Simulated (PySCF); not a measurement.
## NMR shielding calculation, with input and output: C5H7F3

The run: NMR shielding calculation of C5H7F3, SMILES CCCC(F)=C(F)F. Method and program: GIAO B3LYP/6-31++G** NMR shielding, non-relativistic, gas phase (PySCF 2.14.0).

The geometry comes from this level: GFN2-xTB. Figures and captions count atoms from 1; the log counts them from 0 in places.

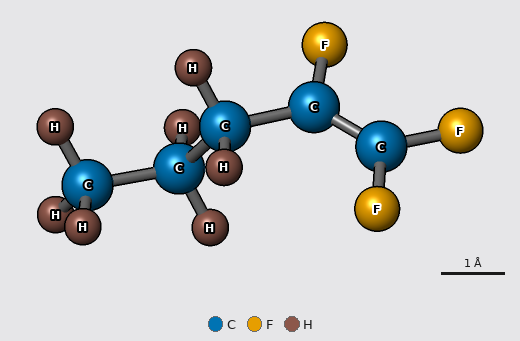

**Figure 1.** The input geometry (ball-and-stick view, seen at a tilt).

Summary:

- outcome: converged
- total energy: −494.262228 hartree
- HOMO: −7.01 eV
- LUMO: −0.32 eV
- dipole moment: 2.26 D
- isotropic shielding, C: 38.5 to 178.1 ppm
- isotropic shielding, F: 291.7 to 361.5 ppm
- isotropic shielding, H: 29.5 to 31.0 ppm
- hardware: 1 CPU thread, shared host
- wall time: 16 s
- peak memory: 0.78 GiB

Notes:

Settings noted for this run: B3LYP/6-31++G**.

Input:
```
{"job": {"kind": "nmr", "xc": "B3LYP", "basis": "6-31++G**", "pop": false}, "charge": 0, "multiplicity": 1}
C     -2.029007    -0.686338    -0.592864
C     -0.864978     0.265789    -0.356423
C      0.141982    -0.330385     0.637577
C      1.258186     0.620725     0.910658
F      0.929600     1.708574     1.636075
C      2.507806     0.501496     0.483022
F      2.927895    -0.534732    -0.238491
F      3.501900     1.350514     0.704476
H     -2.552734    -0.890329     0.338123
H     -1.676262    -1.629581    -1.003433
H     -2.735239    -0.250145    -1.294120
H     -0.357866     0.469366    -1.301483
H     -1.238652     1.212502     0.037710
H      0.552587    -1.259712     0.242916
H     -0.369631    -0.539754     1.580068
```

The first line tells a small driver script what to run in PySCF; the rest is the geometry in Å.

Launched with:
```bash
OMP_NUM_THREADS=1 python <driver script> task.json out
```

Output:
```
coarse grid: 13032 points
cycle   1  E = -494.1801085786  dE =  1.049e+00  |g| = 7.453e-01  |ddm| = 4.383e+00
cycle   2  E = -494.0291823123  dE =  1.509e-01  |g| = 1.184e+00  |ddm| = 3.022e+00
cycle   3  E = -494.2876762489  dE = -2.585e-01  |g| = 1.037e-01  |ddm| = 2.110e+00
cycle   4  E = -494.2893450741  dE = -1.669e-03  |g| = 5.593e-02  |ddm| = 2.839e-01
cycle   5  E = -494.2899785158  dE = -6.334e-04  |g| = 1.264e-02  |ddm| = 1.107e-01
cycle   6  E = -494.2900044775  dE = -2.596e-05  |g| = 5.665e-03  |ddm| = 2.549e-02
cycle   7  E = -494.2900119976  dE = -7.520e-06  |g| = 9.755e-04  |ddm| = 1.498e-02
final grid: 128456 points
cycle   8  E = -494.2622104223  dE = -2.686e-05  |g| = 9.276e-03  |ddm| = 9.958e-02
cycle   9  E = -494.2621876129  dE =  2.281e-05  |g| = 1.442e-02  |ddm| = 3.602e-02
cycle  10  E = -494.2622275638  dE = -3.995e-05  |g| = 1.174e-03  |ddm| = 2.505e-02
cycle  11  E = -494.2622278744  dE = -3.106e-07  |g| = 2.327e-04  |ddm| = 2.654e-03
cycle  12  E = -494.2622278844  dE = -9.939e-09  |g| = 1.165e-04  |ddm| = 5.609e-04
cycle  13  E = -494.2622278873  dE = -2.870e-09  |g| = 2.666e-05  |ddm| = 2.281e-04
cycle  14  E = -494.2622278874  dE = -1.586e-10  |g| = 6.206e-06  |ddm| = 8.849e-05
```

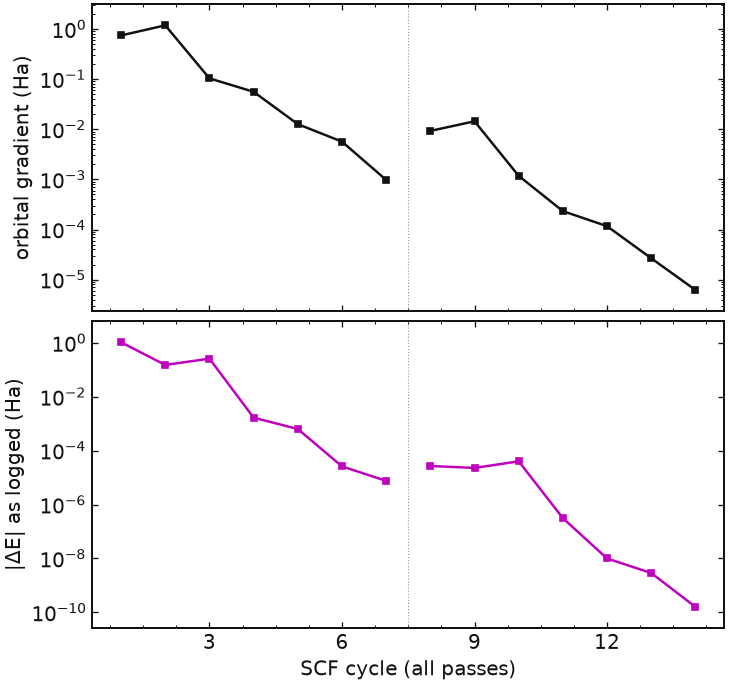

**Figure 2.** Convergence of the self-consistent field: orbital gradient and size of the energy change against the SCF cycle. The dotted line marks the change from a coarse to the final integration grid. The first 7 cycles use a coarse grid, the final grid takes over at cycle 8, and the field converges after 14 cycles in all.

```
converged SCF energy = -494.2622278874

GIAO shielding tensors (ppm)
atom      isotropic    diamagn.    paramagn.     s11        s22        s33       span
  0 C      178.070     240.013     -61.943    167.948    171.183    195.080     27.132
  1 C      167.718     251.906     -84.188    151.486    172.028    179.641     28.155
  2 C      159.576     256.270     -96.694    145.216    157.670    175.841     30.625
  3 C       62.129     243.420    -181.292     32.377     59.481     94.528     62.151
  4 F      361.534     469.933    -108.399    311.456    359.873    413.272    101.816
  5 C       38.533     246.133    -207.600    -13.391     57.351     71.638     85.030
  6 F      310.505     473.887    -163.382    267.423    314.085    350.006     82.584
  7 F      291.724     470.211    -178.486    277.784    291.755    305.634     27.849
  8 H       31.013      28.134       2.879     27.089     29.263     36.686      9.596
  9 H       30.981      28.235       2.746     27.012     29.431     36.499      9.488
 10 H       30.614      28.228       2.386     26.147     28.128     37.566     11.419
 11 H       30.392      31.724      -1.332     25.683     30.412     35.081      9.398
 12 H       29.858      30.975      -1.117     24.761     30.727     34.085      9.323
 13 H       29.476      32.500      -3.024     25.105     29.901     33.422      8.317
 14 H       29.679      30.722      -1.043     25.628     29.436     33.972      8.344
```

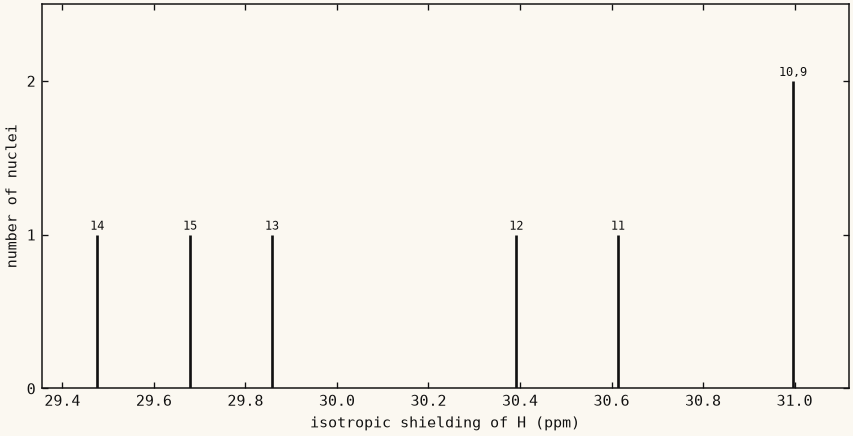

**Figure 3.** Isotropic shieldings of the hydrogen nuclei in this fixed geometry, labelled by atom number; shielding grows to the right, so chemical shift grows to the left. The least shielded is H14 (29.5 ppm), the most shielded H9 (31.0 ppm).

Hardware: one thread of Intel Xeon 6975P-C. The machine was shared with other jobs.
